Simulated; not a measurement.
**From B to Ga: the HOMO–LUMO gap**

One atom is swapped for its congeners: C2H9BN2 `CCB(N)N`; C2H9AlN2 `C[CH2][Al]([NH2])[NH2]`; C2H9GaN2 `C[CH2][Ga]([NH2])[NH2]`. All are singlets with charge 0.

Shapes, held fixed at every level: PBE0-D4/def2-TZVP. Programs: an electronic-structure code. Values in eV.

```csv
level,C2H9BN2,C2H9AlN2,C2H9GaN2
SPW92/def2-TZVPP,5.48,4.91,4.79
B3LYP-D4/def2-TZVPP,7.04,6.53,6.41
PBE0-D4/def2-TZVPP,7.62,7.08,6.99
r2SCAN0-D4/def2-TZVPP,8.33,7.64,7.54
wB97M-V/def2-TZVPP,11.31,10.86,10.85
wB97X-V/def2-TZVPP,11.87,11.37,11.33
```

At wB97X-V/def2-TZVPP the HOMO–LUMO gap falls at every step, from 11.87 to 11.33 eV. Every level shows the same order. Relativity is left out for Ga unless named. Orbital gaps aren't excitation energies, and the LUMO depends on the basis.

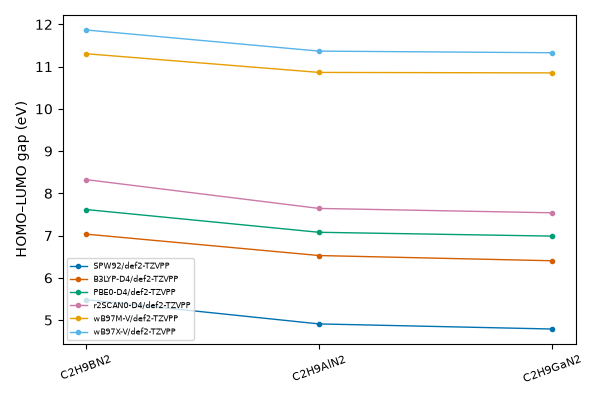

The trend along the series, level by level.

Cost: 18 timed runs behind this (inputs of 14 atoms) took 1.1 to 17 s of wall time each (median 4.3 s), on 4 threads of Arm Neoverse V2 (where recorded). Some hosts were shared, and the program was a development build.
